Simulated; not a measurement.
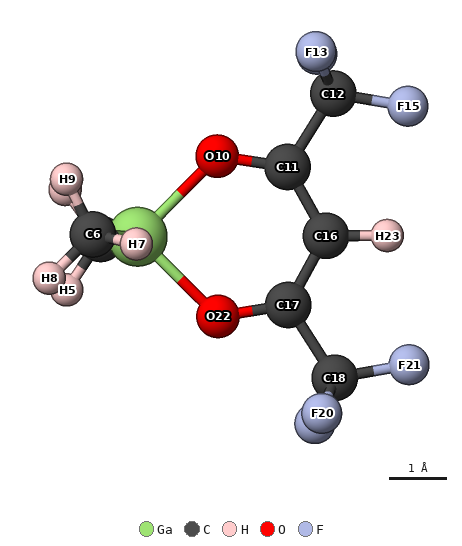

Figure 1. The structure as given in the input (ball-and-stick view, seen on its broad side; atoms are numbered from 1 in the order of the input). Sticks mark near contacts.

## C$_{7}$H$_{7}$F$_{6}$GaO$_{2}$: one change and its effect

System: C$_{7}$H$_{7}$F$_{6}$GaO$_{2}$ (GaMe2(hfac)), multiplicity 3.
Method of run 1: UKS PBE-D4/def2-TZVP.

The geometry comes from this level: PBE-D4/def2-SVP. Text and figures count atoms from 1; the logs count them from 0 in places.

## Input file, run 1
```yaml
crystal:
  periodic: [false, false, false]
  atoms:
    - {symbol: Ga, position_ang: [1.327145, -0.052667, 1.044308]}
    - {symbol: C, position_ang: [0.729274, -0.022808, 2.916494]}
    - {symbol: H, position_ang: [-0.375982, 0.033306, 2.965818]}
    - {symbol: H, position_ang: [1.148387, 0.853401, 3.450241]}
    - {symbol: H, position_ang: [1.057182, -0.938355, 3.448128]}
    - {symbol: C, position_ang: [3.050644, -0.116169, 0.102945]}
    - {symbol: H, position_ang: [2.891872, -0.302677, -0.978046]}
    - {symbol: H, position_ang: [3.698097, -0.920288, 0.507394]}
    - {symbol: H, position_ang: [3.586979, 0.848083, 0.216348]}
    - {symbol: O, position_ang: [0.280460, 1.418826, 0.134298]}
    - {symbol: C, position_ang: [-0.727895, 1.258552, -0.622328]}
    - {symbol: C, position_ang: [-1.326544, 2.588770, -1.130076]}
    - {symbol: F, position_ang: [-0.393098, 3.280657, -1.810026]}
    - {symbol: F, position_ang: [-1.730388, 3.334563, -0.083978]}
    - {symbol: F, position_ang: [-2.385996, 2.396639, -1.944484]}
    - {symbol: C, position_ang: [-1.320329, 0.047584, -1.026120]}
    - {symbol: C, position_ang: [-0.824165, -1.204721, -0.618408]}
    - {symbol: C, position_ang: [-1.513038, -2.485377, -1.139101]}
    - {symbol: F, position_ang: [-1.879696, -3.264158, -0.104597]}
    - {symbol: F, position_ang: [-0.653204, -3.179728, -1.910871]}
    - {symbol: F, position_ang: [-2.612704, -2.212990, -1.874159]}
    - {symbol: O, position_ang: [0.164017, -1.440868, 0.144971]}
    - {symbol: H, position_ang: [-2.191007, 0.080415, -1.688752]}
basis:
  gaussian: {orbitals: def2-TZVP, fitting: {mean_field: def2-universal-jkfit}, initial_orbitals: start.molden}
magnetization: {spin_polarized: true, initial_magnetization: 2}
hamiltonian: {xc: pbe, dispersion: d4}
scf: {omitted_lower_state_checks: [starts]}
output: {orbitals: {seedname: orbitals}}
```

Launched with:
```bash
dft run in.yaml --threads 2 --pin off --events-out ev --progress --plain --max-ram 32768MiB --backend cuda --devices 0, --max-vram 18GiB
```

Hardware: 2 CPU threads, shared host.

## Output (run 1)
```
Functional definition: PBE
  parameter kappa = 0.804
  parameter beta = 0.06672455060314922
  exchange = pbe_x(kappa = kappa, mu = beta*pi^2/3)
  correlation = pbe_c(beta = beta)
these checks for a lower state are left out or cut short: starts
1533 factors; integrals over basis functions are off by at most 1.6e0 eV
mean field evaluation 1: about -80120.6155 eV, gradient 1.4e1 eV
mean field evaluation 2: about -80121.0761 eV, gradient 5.4e-1 eV
mean field evaluation 4: about -80121.0835 eV, gradient 1.6e-1 eV
mean field evaluation 8: about -80121.0837 eV, gradient 1.6e-5 eV
mean field -80121.08366332 eV, -2944.3955166059 hartree, gradient 1.6e-5 eV, S^2 2.003589; 0 other end points of the search recorded, 0 dependent functions left out
reference -80121.08371452 eV, -2944.3955184877 hartree; 76, 74 occupied and 479, 481 virtual orbitals, 1533 factors
Total energy: -80121.78384913 eV, -2944.4212479600 hartree
Checks for a lower state left out: starts
```

Run 2 used a changed input.

## The two runs side by side

| quantity | run 1 | run 2 |
| --- | --- | --- |
| outcome | converged | converged |
| total energy (hartree) | −2944.421248 | −2944.514584 |
| HOMO (eV) | −4.01 | −6.53 |
| LUMO (eV) | −6.30 | −3.90 |
| ⟨S²⟩ | 2.004 | – |
| basis functions | 555 | 555 |
| wall time (shared host) | 6 s | 4.6 s |

What was changed in the input?

The change (lines with − go, lines with + come):
```diff
-magnetization: {spin_polarized: true, initial_magnetization: 2}
```

With the same method and basis, run 2 lies 58.6 kcal/mol lower. The HOMO goes from −4.01 to −6.53 eV. The LUMO goes from −6.30 to −3.90 eV. Where the LUMO lies below the HOMO, the two belong to different spins, or the levels aren't filled from the bottom.

## Output (run 2)
```
Functional definition: PBE
  parameter kappa = 0.804
  parameter beta = 0.06672455060314922
  exchange = pbe_x(kappa = kappa, mu = beta*pi^2/3)
  correlation = pbe_c(beta = beta)
these checks for a lower state are left out or cut short: starts
1533 factors; integrals over basis functions are off by at most 1.6e0 eV
mean field evaluation 1: about -80123.1867 eV, gradient 2.0e1 eV
mean field evaluation 2: about -80123.6270 eV, gradient 4.7e-1 eV
mean field evaluation 4: about -80123.6235 eV, gradient 1.3e-3 eV
mean field -80123.62345317 eV, -2944.4888521615 hartree, gradient 2.7e-5 eV, S^2 0.000000; 0 other end points of the search recorded, 0 dependent functions left out
reference -80123.62350460 eV, -2944.4888540513 hartree; 75, 75 occupied and 480, 480 virtual orbitals, 1533 factors
Total energy: -80124.32363921 eV, -2944.5145835236 hartree
Checks for a lower state left out: starts
```

Hardware used for the timed runs behind this: one NVIDIA H100 GPU, with 2 threads of AMD EPYC 7R13. The machines and some GPUs were shared, and the program was a development build.
